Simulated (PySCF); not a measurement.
# BHSClF (SMILES FB(S)Cl): TPSSh/6-31G(d) (spherical functions)

What is the vertical ionisation energy of BHSClF at TPSSh/6-31G* (spherical functions)? The job is set up through a Python script.

The results are computed with PySCF 2.14.0.

## (1) The system as given

BHSClF has 5 atoms, charge 0, and is taken as a singlet. SMILES: `FB(S)Cl`. The shape is that of a PBE0-D4/def2-TZVP optimisation. This is one conformer, not always the lowest.

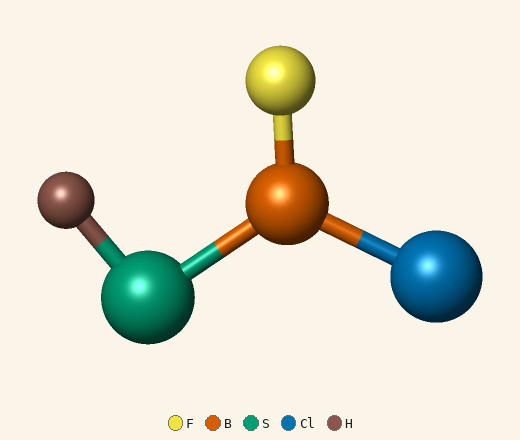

The structure, seen from a chosen angle (fluorine yellow, boron orange, sulfur teal, chlorine blue, hydrogen brown).

## (2) A single-point energy at TPSSh/6-31G(d) (spherical functions)

The input, input.py:

```python
from pyscf import gto, dft

system = gto.M(
    atom=[
    ('F', (-0.530000, -1.166500, 0.714900)),
    ('B', (-0.425100, -0.151000, -0.119600)),
    ('S', (1.059600, 0.851000, -0.211000)),
    ('Cl', (-1.776300, 0.224400, -1.165000)),
    ('H', (1.721700, 0.168500, 0.739200)),
],
    max_memory=1860,
    charge=0,
    verbose=3,
    basis='6-31g*',
)

mf = dft.RKS(system, xc='tpssh')
mf.conv_tol = 1e-10
mf.grids.level = 6
mf.kernel()
if not mf.converged:
    mf = mf.newton().run(mf.mo_coeff, mf.mo_occ)

energy = mf.e_tot
print('E = %.10f Eh' % energy)
```

Run with:

```console
$ OMP_NUM_THREADS=1 python input.py
```

Standard output:

```text
converged SCF energy = -983.799252602358
E = -983.7992526024 Eh
```

Run time: 17 s. Hardware: 1 thread of Intel Xeon Platinum 8488C (Sapphire Rapids), shared host; peak memory 0.35 GiB.

## (3) The doublet cation, same level

The input, run.py:

```python
from pyscf import gto, dft

mol = gto.M(
    atom=[
    ('F', (-0.530000, -1.166500, 0.714900)),
    ('B', (-0.425100, -0.151000, -0.119600)),
    ('S', (1.059600, 0.851000, -0.211000)),
    ('Cl', (-1.776300, 0.224400, -1.165000)),
    ('H', (1.721700, 0.168500, 0.739200)),
],
    spin=1,
    basis='6-31g*',
    verbose=3,
    max_memory=1860,
    charge=1,
)

myscf = dft.UKS(mol, xc='tpssh')
myscf.conv_tol = 1e-10
myscf.grids.level = 6
myscf.kernel()
if not myscf.converged:
    myscf = myscf.newton().run(myscf.mo_coeff, myscf.mo_occ)

energy = myscf.e_tot
print('E = %.10f Eh' % energy)
```

Run with:

```console
$ OMP_NUM_THREADS=1 python run.py
```

Standard output:

```text
WARN: HOMO -0.30925466502108 >= LUMO -0.309254665021079

converged SCF energy = -983.409658826848  <S^2> = 0.757174  2S+1 = 2.0071612
E = -983.4096588268 Eh
```

Run time: 38 s. Hardware: 1 thread of Intel Xeon Platinum 8488C (Sapphire Rapids), shared host; peak memory 0.42 GiB.

## (4) Outcome

At TPSSh/6-31G* (spherical functions):

```
                                          quantity          value
                      singlet BHSClF: total energy  -983.79925 Eh
                     singlet BHSClF: dipole moment         1.45 D
                       singlet BHSClF: HOMO energy       -7.66 eV
                       singlet BHSClF: LUMO energy       -0.87 eV
                     singlet BHSClF: HOMO–LUMO gap        6.79 eV
                      doublet cation: total energy  -983.40966 Eh
doublet cation: HOMO energy (highest over α and β)      -14.70 eV
 doublet cation: LUMO energy (lowest over α and β)      -13.46 eV
                              doublet cation: ⟨S²⟩          0.757
vertical ionisation energy (to the doublet cation)      10.601 eV
```

What this shows: The vertical ionisation energy comes to 10.60 eV (244 kcal/mol). The negative HOMO energy of the first species, 7.66 eV, lies 2.94 eV below that difference.
